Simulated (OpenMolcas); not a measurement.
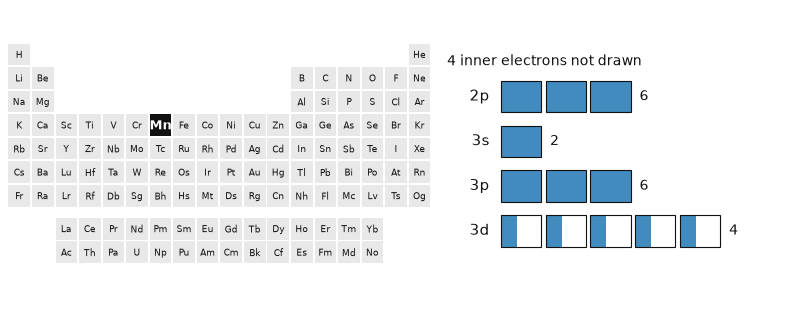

Left, the place of manganese in the periodic table; right, the outer shells of the leading configuration of the lowest level: a box for each of the 2l + 1 orbitals, shaded by the share of the shell that is filled, with the electron count at the right.

**Multiconfigurational calculation: Mn³⁺ complex (part 1 of 2)**

- system: Mn³⁺ with 6 ligands (F; octahedron, 1.88 Å), neutralised by 6 outer point charges of +0.5 e, whose field is part of the energies.
- method: state-averaged CASSCF, active space 4 electrons in the shell 3d, basis ANO-RCC-VDZP on the metal and ANO-RCC-VDZP on the ligands, DKH2 scalar Hamiltonian, spin-orbit coupling by RASSI with atomic mean-field integrals (OpenMolcas)

## Output (extracts)
```
--- SEWARD ---
Basis set label: MN.ANO-RCC...5S4P2D1F.

      Electronic valence basis set:
      ------------------
      Associated Effective Charge  25.000000 au
      Associated Actual Charge     25.000000 au
      Nuclear Model: Point charge

      Shell  nPrim  nBasis  Cartesian Spherical Contaminant
         s      21       5        X
         p      15       4        X
         d      10       2                 X
         f       6       1                 X
                  Relativistic Douglas-Kroll-Hess integrals:
                    - DKH order of Hamiltonian: 2
                    - DKH order of Properties : 0
                  Atomic mean-field integrals
--- RASSCF ---
Wave function specifications:
      -----------------------------

      Number of closed shell electrons          78
      Number of electrons in active shells       4
      Max number of holes in RAS1 space          0
      Max nr of electrons in RAS3 space          0
      Number of inactive orbitals               39
      Number of active orbitals                  5
      Number of secondary orbitals              74
      Spin quantum number                      2.0
      State symmetry                             1
Orbital specifications:
      -----------------------

      Symmetry species                           1   2
                                                ag  au
      Frozen orbitals                            0   0
      Inactive orbitals                         18  21
      Active orbitals                            5   0
      RAS1 orbitals                              0   0
      RAS2 orbitals                              5   0
      RAS3 orbitals                              0   0
      Secondary orbitals                        34  40
      Deleted orbitals                           0   0
      Number of basis functions                 57  61
      Number of CSFs                             5
      Number of root(s) required                 5
      Iter CI   SX   CI       RASSCF       Energy    max ROT     max BLB   max BLB  Level Ln srch  Step   QN
          iter iter root      energy       change     param      element    value   shift minimum  type update
 Nr of preliminary CI iterations:   1
      Total energies have been shifted. Add                -1000.00 au
        1   1   10    0  -754.55683035    0.00E+00  -8.46E-02   11  38 2 -3.19E-01*  1.07   0.00    SX    NO
        2   1   11    0  -755.40503795   -8.48E-01* -6.65E-02   18  21 1  9.29E-02*  0.69   0.00    SX    NO
        3   1   10    0  -755.49238974   -8.74E-02*  2.32E-02   15  49 1  4.58E-02*  0.59   0.00    SX    NO
        4   1   10    0  -755.50185796   -9.47E-03* -1.14E-02   18  21 1  1.55E-02*  0.59   0.00    SX    NO
        5   1    9    0  -755.50333003   -1.47E-03* -7.08E-03   18  21 1  5.86E-03*  0.60   1.64    LS   YES
        6   1    9    0  -755.50359590   -2.66E-04* -2.33E-03   21  27 1 -3.56E-03*  0.61   1.03    QN   YES
        7   1    8    0  -755.50370171   -1.06E-04* -3.79E-04    6  34 2 -3.05E-03*  0.60   0.97    QN   YES
        8   1    8    0  -755.50371682   -1.51E-05* -2.22E-04   15  46 2 -6.16E-04*  0.60   1.59    LS   YES
        9   1    8    0  -755.50371922   -2.40E-06* -1.45E-04    5  33 2  1.14E-03*  0.60   1.00    QN   YES
       10   1    7    0  -755.50372069   -1.47E-06* -7.74E-05    4  32 2  2.44E-04*  0.60   1.29    QN   YES
       11   1    6    0  -755.50372097   -2.73E-07* -1.70E-05    6  30 1 -3.97E-05   0.60   1.13    QN   YES
       12   1    5    0  -755.50372098   -1.09E-08*  5.88E-06    6  34 2 -1.42E-05   0.60   1.20    QN   YES
       13   1    4    0  -755.50372098   -9.41E-10  -1.98E-06    6  24 1  3.66E-06   0.60   1.21    QN   YES
      Convergence after 13 iterations
       14   1    4    0  -755.50372098   -8.57E-11  -1.98E-06    6  24 1  9.22E-07   0.60   1.21    QN   YES
      Natural orbitals and occupation numbers for root  1
      sym 1:   1.000000   1.000000   1.000000   1.000000   0.000000
      Natural orbitals and occupation numbers for root  2
      sym 1:   1.000000   1.000000   0.000000   1.000000   1.000000
      Natural orbitals and occupation numbers for root  3
      sym 1:  -0.000000   1.000000   1.000000   1.000000   1.000000
::    RASSCF root number  1 Total energy:  -1755.54225831
::    RASSCF root number  2 Total energy:  -1755.54225831
::    RASSCF root number  3 Total energy:  -1755.47802942
::    RASSCF root number  4 Total energy:  -1755.47802942
::    RASSCF root number  5 Total energy:  -1755.47802942
--- RASSCF ---
Wave function specifications:
      -----------------------------

      Number of closed shell electrons          78
      Number of electrons in active shells       4
      Max number of holes in RAS1 space          0
      Max nr of electrons in RAS3 space          0
      Number of inactive orbitals               39
      Number of active orbitals                  5
      Number of secondary orbitals              74
      Spin quantum number                      1.0
      State symmetry                             1
Orbital specifications:
      -----------------------

      Symmetry species                           1   2
                                                ag  au
      Frozen orbitals                            0   0
      Inactive orbitals                         18  21
      Active orbitals                            5   0
      RAS1 orbitals                              0   0
      RAS2 orbitals                              5   0
      RAS3 orbitals                              0   0
      Secondary orbitals                        34  40
      Deleted orbitals                           0   0
      Number of basis functions                 57  61
      Number of CSFs                            45
      Number of root(s) required                45
      Iter CI   SX   CI       RASSCF       Energy    max ROT     max BLB   max BLB  Level Ln srch  Step   QN
          iter iter root      energy       change     param      element    value   shift minimum  type update
 Nr of preliminary CI iterations:   1
      Total energies have been shifted. Add                -1000.00 au
        1   1   10    0  -755.35114843    0.00E+00  -1.14E-02   20  26 1 -1.83E-02*  0.61   0.00    SX    NO
        2   1    9    0  -755.35292176   -1.77E-03*  6.50E-03    9  32 2 -1.06E-02*  0.60   0.00    SX    NO
        3   1    9    0  -755.35325456   -3.33E-04* -2.28E-03   12  23 1 -3.14E-03*  0.60   0.00    SX    NO
        4   1    8    0  -755.35332389   -6.93E-05*  1.50E-03   12  23 1 -2.07E-03*  0.60   0.00    SX    NO
        5   1    8    0  -755.35333962   -1.57E-05*  1.08E-03   12  23 1 -8.25E-04*  0.60   1.72    LS   YES
        6   1    8    0  -755.35334299   -3.37E-06*  3.89E-04    9  32 2  1.29E-03*  0.60   1.01    QN   YES
        7   1    7    0  -755.35334450   -1.51E-06* -8.70E-05    8  34 2 -2.00E-04*  0.60   0.84    QN   YES
        8   1    6    0  -755.35334462   -1.21E-07*  2.93E-05   10  24 1 -5.94E-05   0.60   1.28    QN   YES
        9   1    6    0  -755.35334464   -2.04E-08* -1.70E-05   10  24 1 -2.37E-05   0.60   1.40    QN   YES
       10   1    5    0  -755.35334465   -3.69E-09  -4.91E-06   10  30 1 -1.16E-05   0.60   1.17    QN   YES
      Convergence after 10 iterations
       11   1    5    0  -755.35334465   -3.14E-10  -4.91E-06   10  30 1 -6.38E-06   0.60   1.17    QN   YES
      Natural orbitals and occupation numbers for root  1
      sym 1:   0.999149   0.064270   1.000730   1.913115   0.022736
      Natural orbitals and occupation numbers for root  2
      sym 1:   1.913115   1.000730   0.022736   0.999149   0.064271
      Natural orbitals and occupation numbers for root  3
      sym 1:   1.000000   1.912265   0.064906   0.999999   0.022830
::    RASSCF root number  1 Total energy:  -1755.48900851
::    RASSCF root number  2 Total energy:  -1755.48900851
::    RASSCF root number  3 Total energy:  -1755.48900851
::    RASSCF root number  4 Total energy:  -1755.43976982
::    RASSCF root number  5 Total energy:  -1755.43976982
::    RASSCF root number  6 Total energy:  -1755.43349951
::    RASSCF root number  7 Total energy:  -1755.43349951
::    RASSCF root number  8 Total energy:  -1755.43349951
::    RASSCF root number  9 Total energy:  -1755.42928884
::    RASSCF root number 10 Total energy:  -1755.42928884
::    RASSCF root number 11 Total energy:  -1755.42928884
::    RASSCF root number 12 Total energy:  -1755.41881253
::    RASSCF root number 13 Total energy:  -1755.41764111
::    RASSCF root number 14 Total energy:  -1755.39996484
::    RASSCF root number 15 Total energy:  -1755.39996484
::    RASSCF root number 16 Total energy:  -1755.38157604
::    RASSCF root number 17 Total energy:  -1755.38157604
::    RASSCF root number 18 Total energy:  -1755.38157604
::    RASSCF root number 19 Total energy:  -1755.37423275
::    RASSCF root number 20 Total energy:  -1755.37423275
::    RASSCF root number 21 Total energy:  -1755.37423275
::    RASSCF root number 22 Total energy:  -1755.37119808
::    RASSCF root number 23 Total energy:  -1755.37119808
::    RASSCF root number 24 Total energy:  -1755.37119808
::    RASSCF root number 25 Total energy:  -1755.34226308
::    RASSCF root number 26 Total energy:  -1755.34226308
::    RASSCF root number 27 Total energy:  -1755.34226308
::    RASSCF root number 28 Total energy:  -1755.34110799
::    RASSCF root number 29 Total energy:  -1755.34110799
::    RASSCF root number 30 Total energy:  -1755.34069115
--- RASSCF ---
Wave function specifications:
      -----------------------------

      Number of closed shell electrons          78
      Number of electrons in active shells       4
      Max number of holes in RAS1 space          0
      Max nr of electrons in RAS3 space          0
      Number of inactive orbitals               39
      Number of active orbitals                  5
      Number of secondary orbitals              74
      Spin quantum number                      0.0
      State symmetry                             1
Orbital specifications:
      -----------------------

      Symmetry species                           1   2
                                                ag  au
      Frozen orbitals                            0   0
      Inactive orbitals                         18  21
      Active orbitals                            5   0
      RAS1 orbitals                              0   0
      RAS2 orbitals                              5   0
      RAS3 orbitals                              0   0
      Secondary orbitals                        34  40
      Deleted orbitals                           0   0
      Number of basis functions                 57  61
      Number of CSFs                            50
      Number of root(s) required                50
      Iter CI   SX   CI       RASSCF       Energy    max ROT     max BLB   max BLB  Level Ln srch  Step   QN
          iter iter root      energy       change     param      element    value   shift minimum  type update
 Nr of preliminary CI iterations:   1
      Total energies have been shifted. Add                -1000.00 au
        1   1    9    0  -755.27927721    0.00E+00   5.61E-03   19  28 1  8.92E-03*  0.60   0.00    SX    NO
        2   1    9    0  -755.27973778   -4.61E-04*  3.29E-03    9  32 2 -5.00E-03*  0.59   0.00    SX    NO
        3   1    8    0  -755.27982842   -9.06E-05* -1.16E-03   12  23 1 -1.58E-03*  0.59   0.00    SX    NO
        4   1    8    0  -755.27984827   -1.99E-05*  7.80E-04   12  23 1 -1.06E-03*  0.59   0.00    SX    NO
        5   1    8    0  -755.27985293   -4.67E-06*  5.76E-04   12  23 1 -4.15E-04*  0.59   1.74    LS   YES
        6   1    7    0  -755.27985397   -1.03E-06* -2.21E-04    9  32 2  7.20E-04*  0.59   1.00    QN   YES
        7   1    7    0  -755.27985444   -4.70E-07* -5.13E-05    9  32 2 -1.23E-04*  0.59   0.83    QN   YES
        8   1    6    0  -755.27985448   -4.00E-08*  1.67E-05   10  24 1 -3.61E-05   0.59   1.21    QN   YES
        9   1    5    0  -755.27985448   -5.59E-09  -1.12E-05   10  24 1 -1.57E-05   0.59   1.44    QN   YES
      Convergence after  9 iterations
       10   1    5    0  -755.27985448   -1.09E-09  -1.12E-05   10  30 1 -6.02E-06   0.59   1.44    QN   YES
      Natural orbitals and occupation numbers for root  1
      sym 1:   1.851226   0.997888   0.997791   0.102575   0.050520
      Natural orbitals and occupation numbers for root  2
      sym 1:   0.998145   0.997536   1.851295   0.102541   0.050484
      Natural orbitals and occupation numbers for root  3
      sym 1:   0.997993   1.851287   0.997687   0.050488   0.102545
::    RASSCF root number  1 Total energy:  -1755.43565958
::    RASSCF root number  2 Total energy:  -1755.43565958
::    RASSCF root number  3 Total energy:  -1755.43565958
::    RASSCF root number  4 Total energy:  -1755.42965892
::    RASSCF root number  5 Total energy:  -1755.42965892
::    RASSCF root number  6 Total energy:  -1755.40112881
::    RASSCF root number  7 Total energy:  -1755.38735951
::    RASSCF root number  8 Total energy:  -1755.38672188
::    RASSCF root number  9 Total energy:  -1755.38672188
::    RASSCF root number 10 Total energy:  -1755.38672188
::    RASSCF root number 11 Total energy:  -1755.37683553
::    RASSCF root number 12 Total energy:  -1755.37683553
::    RASSCF root number 13 Total energy:  -1755.37683553
::    RASSCF root number 14 Total energy:  -1755.35797547
::    RASSCF root number 15 Total energy:  -1755.35797547
::    RASSCF root number 16 Total energy:  -1755.32887210
::    RASSCF root number 17 Total energy:  -1755.32887210
::    RASSCF root number 18 Total energy:  -1755.32887210
::    RASSCF root number 19 Total energy:  -1755.32084400
::    RASSCF root number 20 Total energy:  -1755.32084400
::    RASSCF root number 21 Total energy:  -1755.31701002
::    RASSCF root number 22 Total energy:  -1755.29932297
::    RASSCF root number 23 Total energy:  -1755.29932297
::    RASSCF root number 24 Total energy:  -1755.29932297
::    RASSCF root number 25 Total energy:  -1755.29654242
::    RASSCF root number 26 Total energy:  -1755.29654242
::    RASSCF root number 27 Total energy:  -1755.29654242
::    RASSCF root number 28 Total energy:  -1755.27951710
::    RASSCF root number 29 Total energy:  -1755.27012092
::    RASSCF root number 30 Total energy:  -1755.27012092
```

(Continued in part 2.) Outcome of the run: converged.

Time and hardware: the OpenMolcas run behind this (7 atoms in its input) needed 30 s (wall time) on one thread of Arm Neoverse V2. The command was `OMP_NUM_THREADS=1 MOLCAS_MEM=2457 MOLCAS_PROJECT=a pymolcas a.inp > a.log`. The host was shared, so the time is rough.
